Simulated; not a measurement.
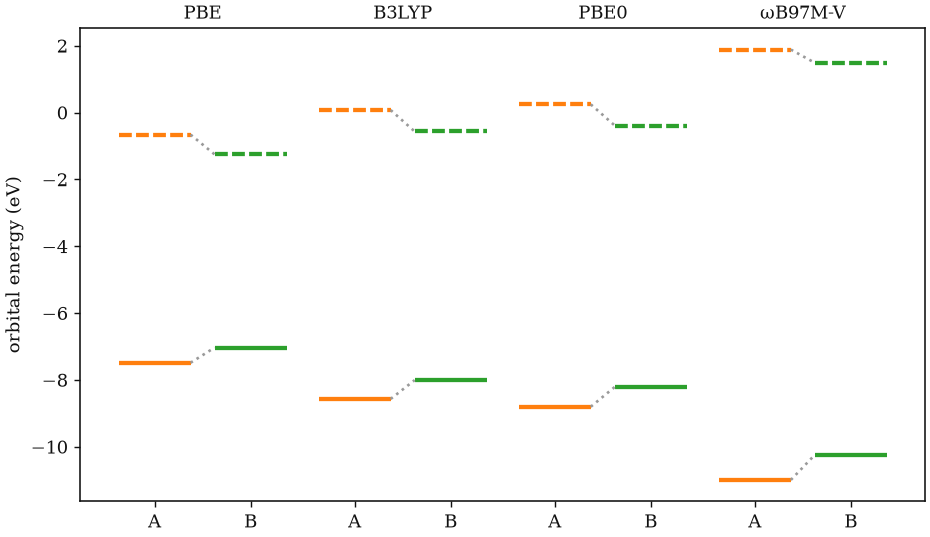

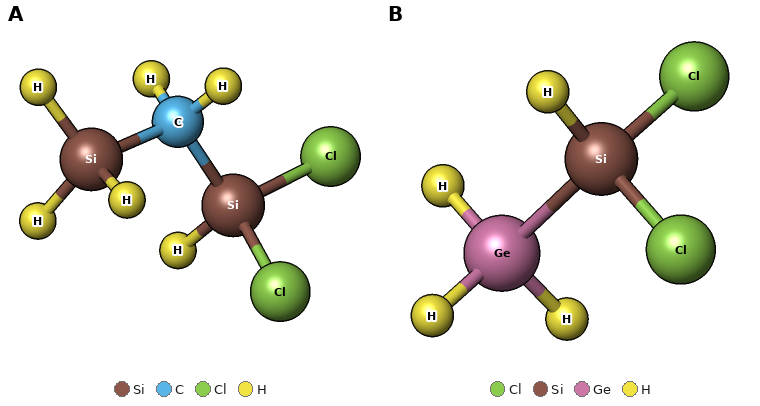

One change: A, CH₆Cl₂Si₂ (SMILES [SiH3]C[SiH](Cl)Cl), becomes B, GeSiH₄Cl₂ (SMILES Cl[SiH](Cl)[GeH3]). CH₅Si (bound through C) on Si is replaced by GeH₃. HOMO (solid) and LUMO (dashed) computed in def2-TZVPP at PBE0-D4/def2-TZVP geometries, both minima by their frequencies, gas phase. Empty levels above zero depend strongly on the basis.

**What does the change do to HOMO and LUMO?**

PBE: the HOMO rises by 0.45 eV, the LUMO falls by 0.59 eV, and the separation goes from 6.83 to 5.78 eV. B3LYP: the HOMO rises by 0.56 eV, the LUMO falls by 0.64 eV, and the separation goes from 8.64 to 7.44 eV. PBE0: the HOMO rises by 0.59 eV, the LUMO falls by 0.64 eV, and the separation goes from 9.05 to 7.82 eV. ωB97M-V: the HOMO rises by 0.75 eV, the LUMO falls by 0.40 eV, and the separation goes from 12.88 to 11.73 eV.

**Do the functionals agree on the effect?**

They agree on the direction for both levels; the HOMO shift lies between 0.45 and 0.75 eV and the LUMO shift between −0.64 and −0.40 eV, while the separations themselves differ by up to 6.1 eV between functionals.

Caveats: one conformer of each flexible molecule.
